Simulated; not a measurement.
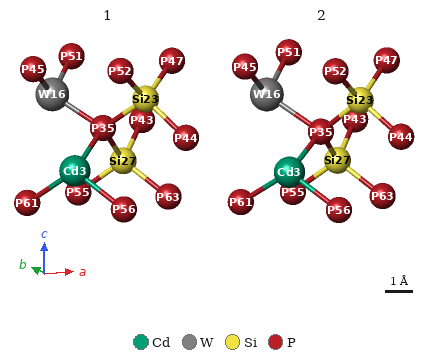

Two geometries of a defect cell of composition Cd15WSi16P32 (cell charge +2), drawn at one scale. One is the start of a relaxation, the other its converged end. A ball-and-stick model of the atoms within 4.2 Å of the atom that moves most (axes of the cell of the calculation (origin shifted)), seen slightly off an axis.

The calculation used an electronic-structure code, DFT, PBEsol, PAW, plane waves. Settings: plane-wave cutoff 420 eV; k-point mesh 1 × 1 × 1; mesh shifted by (0.25, 0.25, 0.25); collinear spin; atoms relaxed in a fixed cell; force threshold 0.03 eV/Å; at most 80 steps.

> Which geometry has the lower energy?

Structure 1 is the relaxed one. The atoms of the start lie slightly off their symmetric places, so part of the fall in energy undoes that. P35 moves most: 0.24 Å along [−2 3 2]. Largest moves by element: P 0.24 Å, Si 0.09 Å, Cd 0.06 Å, W 0.02 Å. The lattice vectors keep their values. Some distances before and after: W16–P51 2.583 → 2.365 Å, W16–P35 2.569 → 2.363 Å, W16–P45 2.542 → 2.367 Å, Si23–P35 2.220 → 2.341 Å. Among the angles between lasting bonds that change: Cd3–P35–Si23 108.7° → 101.9°, W16–P35–Si27 106.7° → 113.0°, P35–Si23–P47 110.9° → 106.1°. The energy falls by 1.476 eV per cell of the calculation in 3 geometry steps. Largest force component: 1.8 eV/Å at the start, 0.019 eV/Å at the end. Cost: 12 s on 1 × NVIDIA GB300 Max-Q with 8 threads of Arm Neoverse-V2, peak memory 2.2 GiB.

Limits of the set-up: the cell is charged, on a uniform background, and energies carry no finite-size correction.
